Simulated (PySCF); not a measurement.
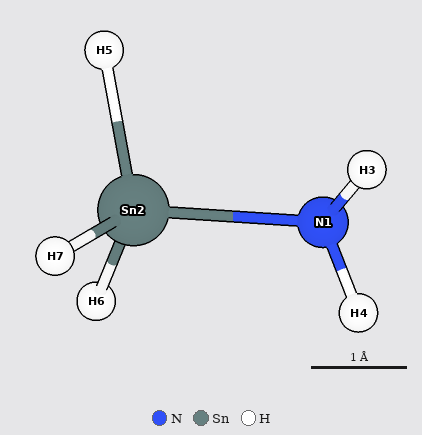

Fig. 1: The input geometry (ball-and-stick view, seen at a tilt; atoms are numbered from 1 in the order of the input). Sticks mark near contacts.

Calculation of the molecule and its ions of SnNH5

System: SnNH5.
Method: ADC(2)/DZVP, RHF (PySCF 2.14.0).

The atoms were displaced at random from an optimised geometry.

## The input (input.py)
```python
from pyscf import gto, adc

molecule = gto.M(
    atom='''
N     -0.510646    -1.129330     0.077239
Sn     0.108262     0.764490    -0.138880
H      0.077994    -1.908490    -0.533676
H     -0.387024    -1.532923     1.027380
H     -0.123154     1.102335    -1.810611
H     -0.871332     1.654338     0.920683
H      1.743050     0.997733     0.170931
''',
    basis='dzvp',
    max_memory=1860,
    charge=0,
    verbose=4,
)

hf = molecule.RHF()
hf.kernel()

myadc = adc.ADC(hf)
myadc.method = 'adc(2)'

myadc.method_type = 'ip'
e, vec, osc, x = myadc.kernel(nroots=3)

roots = e * 27.211386
print('root  energy (eV)  strength')
for i, (w, f) in enumerate(zip(roots, osc), 1):
    print('%3d %10.4f %10.5f' % (i, w, f))
```

Command:
```bash
OMP_NUM_THREADS=1 python input.py
```

## Output
```
PySCF version 2.14.0

[INPUT] num. atoms = 7
[INPUT] num. electrons = 62
[INPUT] charge = 0
[INPUT] spin (= nelec alpha-beta = 2S) = 0
[INPUT] symmetry False subgroup None
[INPUT] Mole.unit = angstrom
[INPUT] Symbol           X                Y                Z      unit          X                Y                Z       unit  Magmom
[INPUT]  1 N     -0.510646000000  -1.129330000000   0.077239000000 AA   -0.964981086605  -2.134124404255   0.145960556135 Bohr   0.0
[INPUT]  2 Sn     0.108262000000   0.764490000000  -0.138880000000 AA    0.204585529698   1.444676724969  -0.262445164180 Bohr   0.0
[INPUT]  3 H      0.077994000000  -1.908490000000  -0.533676000000 AA    0.147387299359  -3.606523411471  -1.008501479253 Bohr   0.0
[INPUT]  4 H     -0.387024000000  -1.532923000000   1.027380000000 AA   -0.731369363634  -2.896804640047   1.941466825856 Bohr   0.0
[INPUT]  5 H     -0.123154000000   1.102335000000  -1.810611000000 AA   -0.232727331145   2.083111247522  -3.421558908125 Bohr   0.0
[INPUT]  6 H     -0.871332000000   1.654338000000   0.920683000000 AA   -1.646578843570   3.126245737461   1.739838717543 Bohr   0.0
[INPUT]  7 H      1.743050000000   0.997733000000   0.170931000000 AA    3.293887121423   1.885442115441   0.323012776198 Bohr   0.0

nuclear repulsion = 171.303766287133
number of shells = 30
number of NR pGTOs = 159
number of NR cGTOs = 60
basis = dzvp
ecp = {}

******** <class 'pyscf.scf.hf.RHF'> ********
method = RHF
initial guess = minao
damping factor = 0
level_shift factor = 0
DIIS = <class 'pyscf.scf.diis.CDIIS'>
diis_start_cycle = 1
diis_space = 8
diis_damp = 0
SCF conv_tol = 1e-09
SCF conv_tol_grad = None
SCF max_cycles = 50
direct_scf = True
direct_scf_tol = 1e-13
Set gradient conv threshold to 3.16228e-05
Initial guess from minao.
init E= -6069.36583038804
  HOMO = -0.29890464764978  LUMO = 0.0131647779451001  gap/eV = 8.49184
cycle= 1 E= -6079.43903395729  delta_E= -10.1  |g|= 0.261  |ddm|=  2.4
  HOMO = -0.369483150986462  LUMO = 0.0795092328158904  gap/eV = 12.21771
cycle= 2 E= -6079.46106384322  delta_E= -0.022  |g|= 0.106  |ddm|= 0.391
  HOMO = -0.403833113205011  LUMO = 0.078676217980604  gap/eV = 13.12975
cycle= 3 E= -6079.46403435167  delta_E= -0.00297  |g|= 0.0434  |ddm|= 0.13
  HOMO = -0.39379200387893  LUMO = 0.0815182916063337  gap/eV = 12.93385
cycle= 4 E= -6079.46460599125  delta_E= -0.000572  |g|= 0.00552  |ddm|= 0.0531
  HOMO = -0.394725815076618  LUMO = 0.0814591279193593  gap/eV = 12.95765
cycle= 5 E= -6079.46462942448  delta_E= -2.34e-05  |g|= 0.00157  |ddm|= 0.0145
  HOMO = -0.394932546854823  LUMO = 0.0813644813466738  gap/eV = 12.96070
cycle= 6 E= -6079.46463223627  delta_E= -2.81e-06  |g|= 0.000453  |ddm|= 0.00569
  HOMO = -0.394981566997138  LUMO = 0.0813677975688267  gap/eV = 12.96213
cycle= 7 E= -6079.46463249122  delta_E= -2.55e-07  |g|= 9.14e-05  |ddm|= 0.00202
  HOMO = -0.39498619391527  LUMO = 0.0813607479727967  gap/eV = 12.96206
cycle= 8 E= -6079.46463249933  delta_E= -8.11e-09  |g|= 2.74e-05  |ddm|= 0.000307
  HOMO = -0.394985463036454  LUMO = 0.0813619388875755  gap/eV = 12.96207
cycle= 9 E= -6079.46463250005  delta_E= -7.21e-10  |g|= 6.7e-06  |ddm|= 8.8e-05
  HOMO = -0.394986666090201  LUMO = 0.0813617784108831  gap/eV = 12.96210
```

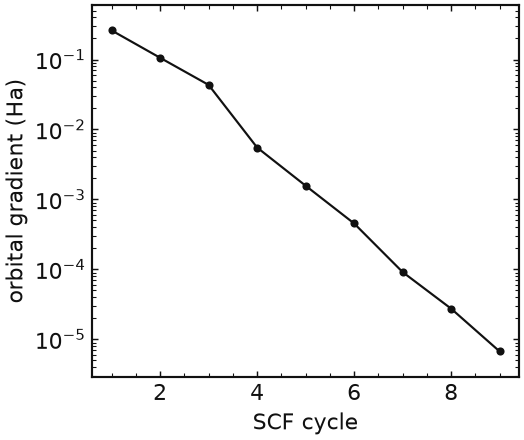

Fig. 2: Convergence of the self-consistent field: orbital gradient against the SCF cycle. The residual falls at every step.

```
Extra cycle  E= -6079.46463250009  delta_E= -4.55e-11  |g|= 3.2e-06  |ddm|= 1.39e-05
converged SCF energy = -6079.46463250009

******** <class 'pyscf.adc.radc.RADC'> ********
******** ADC Orbital Information ********
Number of Frozen Occupied Orbitals: 0
Number of Frozen Virtual Orbitals: 0
Number of Active Occupied Orbitals: 31
Number of Active Virtual Orbitals: 29
*****************************************
Reference correlation energy (doubles): -0.26441609
MP2 correlation energy of reference state (a.u.) = -0.26441609

******** <class 'pyscf.adc.radc_ip.RADCIP'> ********
max_space = 12
max_cycle = 50
conv_tol = 1e-08

*************************************************************
        ADC calculation summary (doublet states only)
*************************************************************
adc(2) root 0  |  Energy (Eh) =   0.3157075233  |  Energy (eV) =   8.59083929  |  Spec. factor = 1.75166730  |  conv = True
adc(2) root 1  |  Energy (Eh) =   0.4175496325  |  Energy (eV) =  11.36210423  |  Spec. factor = 1.85826283  |  conv = True
adc(2) root 2  |  Energy (Eh) =   0.4262981193  |  Energy (eV) =  11.60016268  |  Spec. factor = 1.87043357  |  conv = True
root  energy (eV)  strength
  1     8.5908    1.75167
  2    11.3621    1.85826
  3    11.6002    1.87043
```

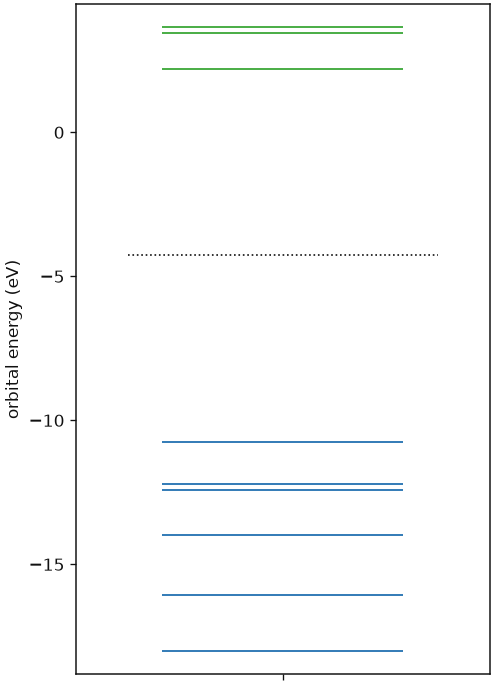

Fig. 3: Orbital energies near the frontier (SCF reference); the dotted line parts filled from empty levels, and levels within 0.02 eV of each other stand side by side. Highest filled −10.75 eV, lowest empty 2.21 eV, 12.96 eV apart.

## Results in brief

- outcome: converged
- SCF energy: −6079.464633 hartree
- correlation energy: −0.264416 hartree
- basis functions: 60
- HOMO of the SCF reference: −10.75 eV
- LUMO of the SCF reference: 2.21 eV
- ionisation energy: 8.59, 11.36, 11.60 eV
- hardware: 1 thread of Intel Xeon (Granite Rapids), 64 GiB of memory available, shared host
- wall time: 1.4 s
- peak memory: 0.19 GiB

## Remarks

The record of the run, not the program, notes: no relativistic term for heavy atoms.
